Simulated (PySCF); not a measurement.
**C7H10Si (SMILES C=CCC1=CC=C[SiH2]1): density, localisation and related maps**

```xyz
18

C     2.8064    0.4486   -1.1012
C     1.9908    0.6227   -0.0791
C     1.2601   -0.4799    0.6264
C    -0.2122   -0.3028    0.4280
C    -1.0621    0.1203    1.3748
C    -2.4530    0.2696    0.9755
C    -2.7410   -0.0188   -0.2998
Si   -1.1669   -0.5466   -1.1910
H     3.3028    1.2739   -1.5835
H     3.0210   -0.5316   -1.4951
H     1.7835    1.6168    0.2959
H     1.5004   -0.4456    1.6943
H     1.5769   -1.4452    0.2250
H    -0.7690    0.3429    2.3928
H    -3.1819    0.5996    1.7039
H    -3.7397    0.0559   -0.6958
H    -1.1787   -1.9410   -1.6372
H    -0.7461    0.3675   -2.2524
```

Geometry: GFN2-xTB.

All numbers below come from PBE0/pcSseg-1, SCF density, gas phase, non-relativistic (PySCF 2.14.0).

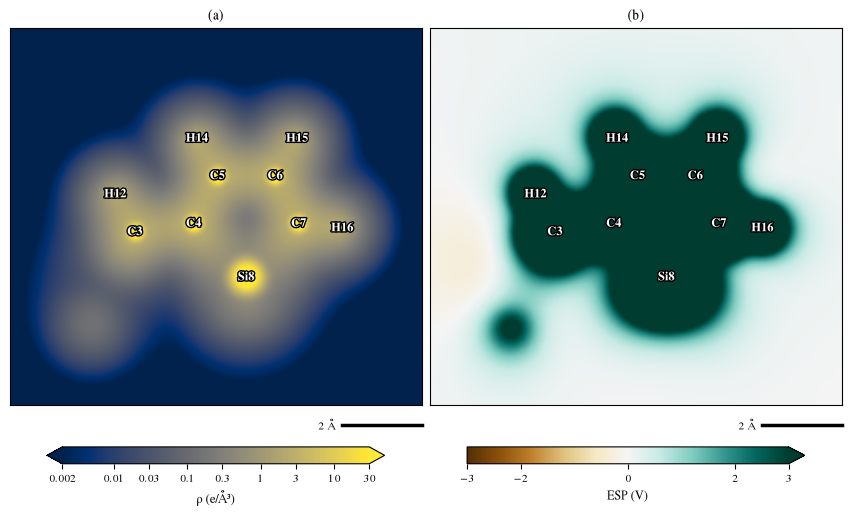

Figure 1. (a) total electron density; (b) electrostatic potential on the plane of atoms C3, C4 and Si8.

Interpret the plot.

- The plane passes through C, Si and H nuclei.
- C–C (1.34 Å): ρ at the midpoint is about 2.3 e/Å³.
- C–Si (1.88 Å): the density is about 0.92 e/Å³ at the midpoint.
- C–H (1.08 Å): the density is about 2 e/Å³ at the midpoint.
- C–C (1.45 Å): ρ at the midpoint is about 1.9 e/Å³.
- C–C (1.50 Å): the density is about 1.7 e/Å³ at the midpoint.
- In this plane, outside the dense part of the molecule, the potential is most negative (−0.3 V) near C1, which lies off the plane.

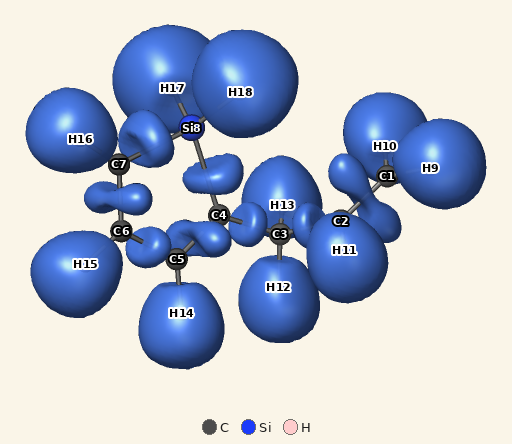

Figure 2. Isosurface of the electron localisation function at 0.8 (blue), seen at a tilt. Core shells and regions of very low density are left out.

Where are the electrons localised?

The ELF exceeds this value in six regions between bonded C–C atoms (shared pairs), two regions between bonded C–Si atoms (shared pairs) and ten regions around hydrogen nuclei. Along the contacts the grid gives the following. C–C (1.32 Å): the ELF peaks at about 0.90 between the atoms; a multiple bond. C–Si (1.88 Å): the ELF peaks at about 0.95 between the atoms: localised, covalent bonding.

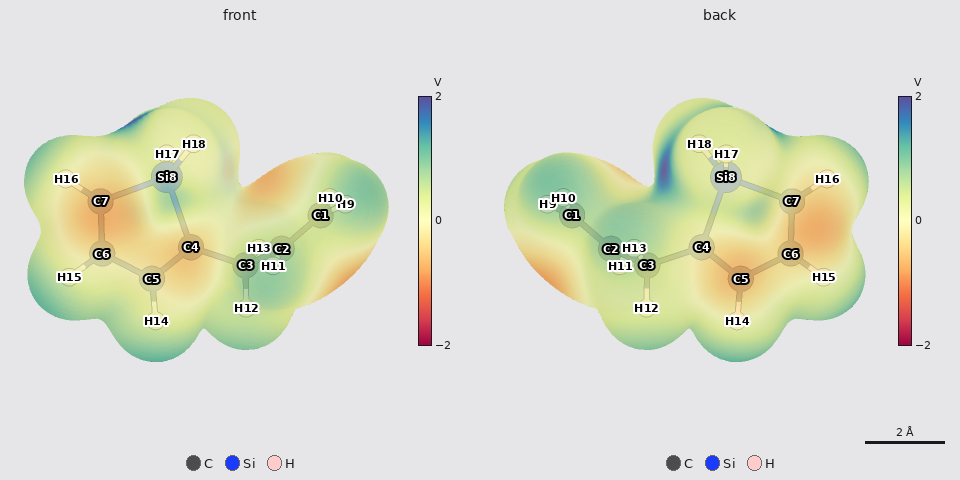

Figure 3. The electrostatic potential painted on the density surface at 0.004 e/bohr³, seen from the front and from behind; the colour scale runs from red (negative) to blue (positive).

Where is the surface potential most negative and most positive?

The most negative region (about −0.8 V) lies over the π face of C1, C2, C6 and C7, the most positive (about +1.9 V) over Si8.

What dipole moment does the calculation give?

Its dipole moment is 0.27 D.

The PBE0/pcSseg-1 NMR shielding run behind this (18 atoms in its input) needed 2.3 min of wall time on one thread of Intel Xeon at 2.5 GHz, with a peak memory of 0.85 GiB. The host was shared, so the time is rough.
